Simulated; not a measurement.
**C₆H₁₅BN₂: density, localisation and related maps**

Input

```
crystal:
  periodic: [false, false, false]
  atoms:
    - {symbol: C, position_ang: [0.499311, -0.049429, -2.490779]}
    - {symbol: C, position_ang: [0.182715, -0.010875, -1.040654]}
    - {symbol: N, position_ang: [-0.120842, -1.019527, -0.244699]}
    - {symbol: C, position_ang: [0.116756, -2.411552, -0.443993]}
    - {symbol: B, position_ang: [-0.210682, 0.015055, 0.981211]}
    - {symbol: C, position_ang: [-1.689295, 0.228630, 1.551453]}
    - {symbol: C, position_ang: [0.964233, -0.174742, 2.050220]}
    - {symbol: N, position_ang: [0.158668, 1.020034, -0.217963]}
    - {symbol: C, position_ang: [0.050830, 2.413393, -0.498372]}
    - {symbol: H, position_ang: [0.452799, 0.946040, -2.930328]}
    - {symbol: H, position_ang: [-0.200258, -0.699765, -3.018434]}
    - {symbol: H, position_ang: [1.507406, -0.443284, -2.645477]}
    - {symbol: H, position_ang: [0.172315, -2.656430, -1.508604]}
    - {symbol: H, position_ang: [-0.695061, -2.998288, -0.007411]}
    - {symbol: H, position_ang: [1.052607, -2.737115, 0.027658]}
    - {symbol: H, position_ang: [-2.439937, 0.332064, 0.760488]}
    - {symbol: H, position_ang: [-1.745627, 1.124997, 2.179589]}
    - {symbol: H, position_ang: [-1.996225, -0.611143, 2.184075]}
    - {symbol: H, position_ang: [0.788411, -1.056722, 2.676590]}
    - {symbol: H, position_ang: [1.025100, 0.680664, 2.731510]}
    - {symbol: H, position_ang: [1.949259, -0.291961, 1.585475]}
    - {symbol: H, position_ang: [0.720860, 2.983218, 0.150900]}
    - {symbol: H, position_ang: [-0.968728, 2.778301, -0.325499]}
    - {symbol: H, position_ang: [0.320084, 2.637939, -1.533755]}
basis:
  gaussian: {orbitals: def2-TZVPP}
hamiltonian: {xc: pbe0, dispersion: d4}
output: {orbitals: {seedname: orbitals}}
```

Command:

```sh
dft run in.yaml --threads 4 --pin off --events-out ev --progress --plain --max-ram 66560MiB --backend cuda --devices 0, --max-vram 37GiB
```

Geometry: PBE0-D4/def2-TZVP.

These are results of RKS PBE0-D4/def2-TZVPP, not measurements.

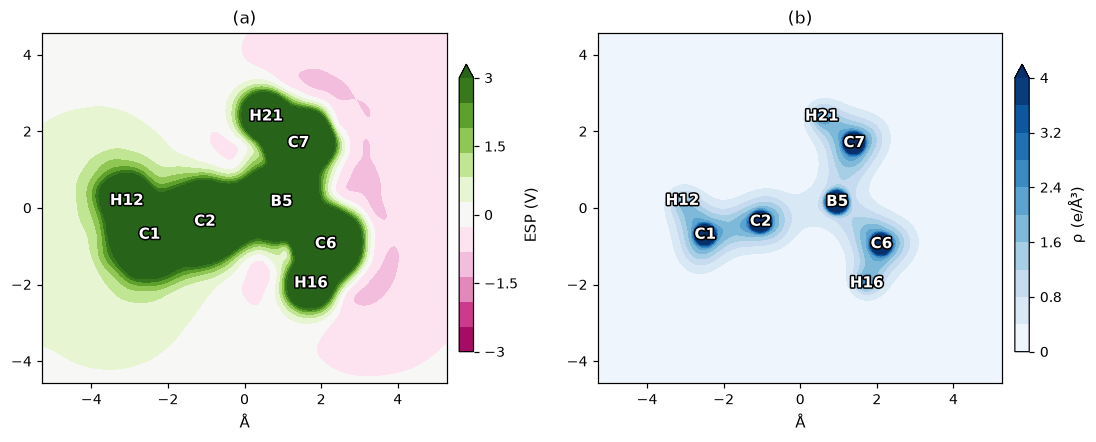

Figure 1. (a) molecular electrostatic potential; (b) total electron density on the plane of atoms B5, C6 and H16.

Q: Interpret the plot.

A: The plane passes through C, B and H nuclei.
C–C (1.48 Å): ρ is about 1.8 e/Å³ halfway.
C–B (1.60 Å): ρ at the midpoint is about 1.4 e/Å³.
C–H (1.09 Å): the density is about 2 e/Å³ at the midpoint.
In this plane, outside the dense part of the molecule, the potential is most negative (−0.9 V) near C7.

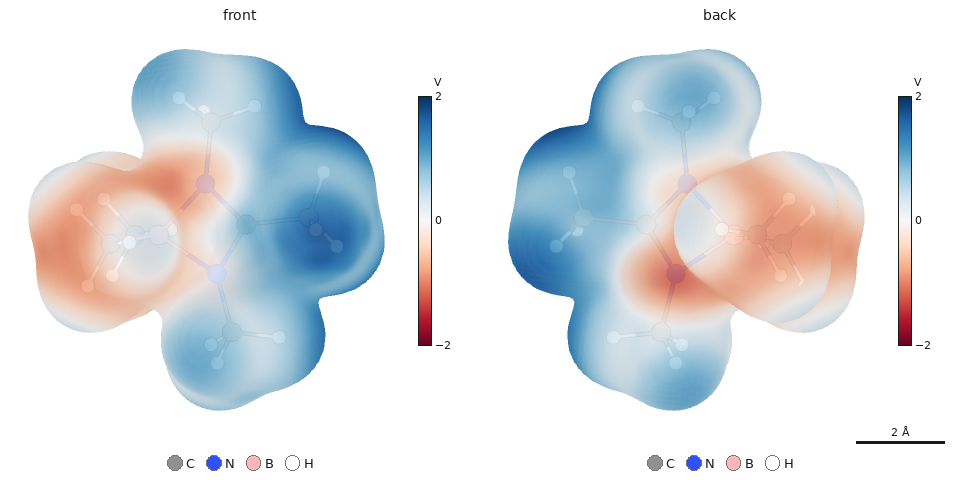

Figure 2. The molecular electrostatic potential painted on the density surface at 0.004 e/bohr³, seen from the front and from behind; the colour scale runs from red (negative) to blue (positive).

Q: Describe the electrostatic potential map.

A: The most negative region (about −1.1 V) lies over N3, C6 and N8, the most positive (about +1.7 V) over H10, H11 and H12.

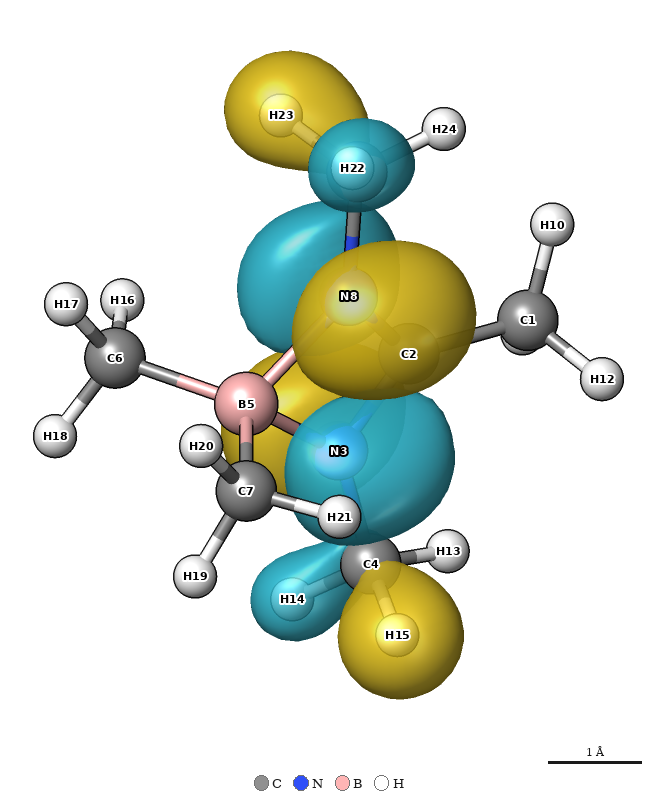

Figure 3. The HOMO at ±0.1 Å⁻³ᐟ² (yellow and cyan are the two phases), seen at a tilt.

Q: What is the character of this orbital?

A: Its weight (Hirshfeld) is mainly on N3 (about 35 %), N8 (about 30 %) and C2 (about 5 %). Its energy is −6.19 eV.

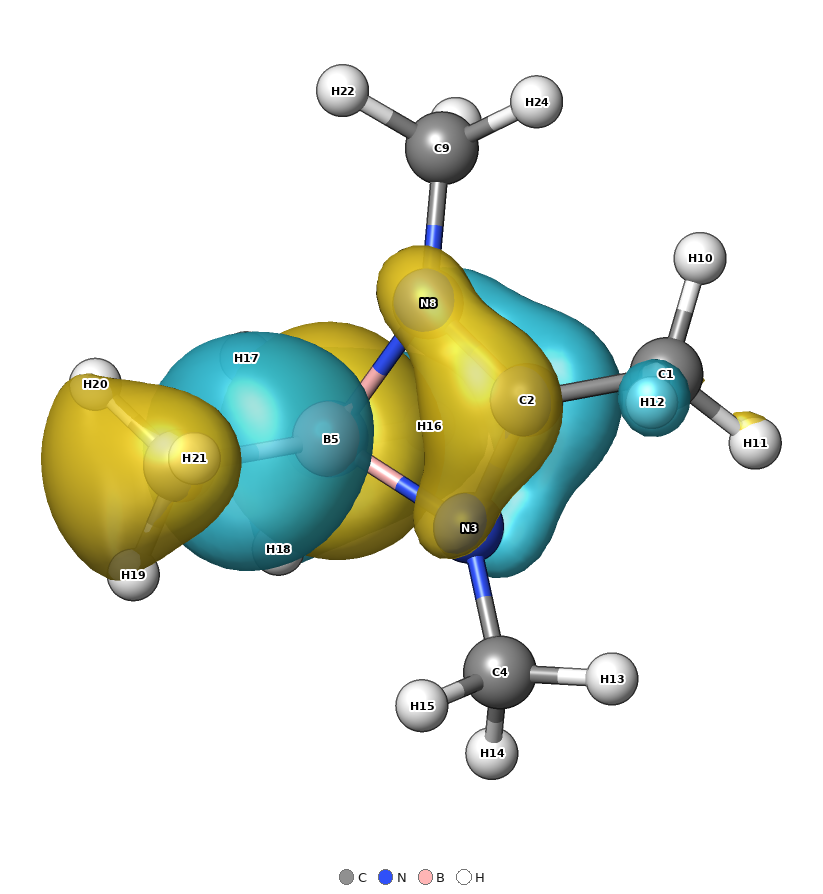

Figure 4. The HOMO−1 at ±0.1 Å⁻³ᐟ² (yellow and cyan are the two phases), seen at a tilt.

Q: What is the character of this orbital?

A: By Hirshfeld shares it lies mainly on C6 (about 25 %), C7 (about 20 %), B5 (about 20 %) and C2 (about 10 %). Its energy is −7.31 eV.

Run time: the PBE0-D4/def2-TZVPP single point behind this (24 atoms in its input) took 4.5 s on one NVIDIA H100 GPU, with 4 threads of AMD EPYC 7R13. The host and GPU were shared, so the time is rough. The program was a development build.
